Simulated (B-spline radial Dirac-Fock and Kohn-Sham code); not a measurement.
Berkelium (Z = 97). Level of theory: a Dirac–Hartree–Slater potential of the neutral atom, no hole, surface-current nucleus; calculated with a B-spline radial atomic code.

A figure with this caption is to be made: «Total internal conversion coefficients against transition energy, at the marked points and joined by straight lines (also across edges). The total sums all shells and leaves out internal pair formation.» What will it show?

E2 goes from 18300 at 18.9 keV to 0.00669 at 1530 keV; M1 goes from 270 at 18.9 keV to 0.0191 at 1530 keV.

Here it is:

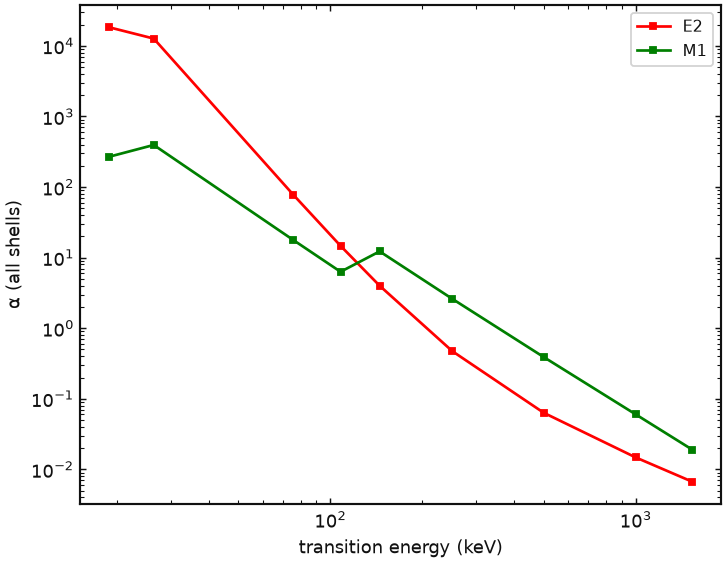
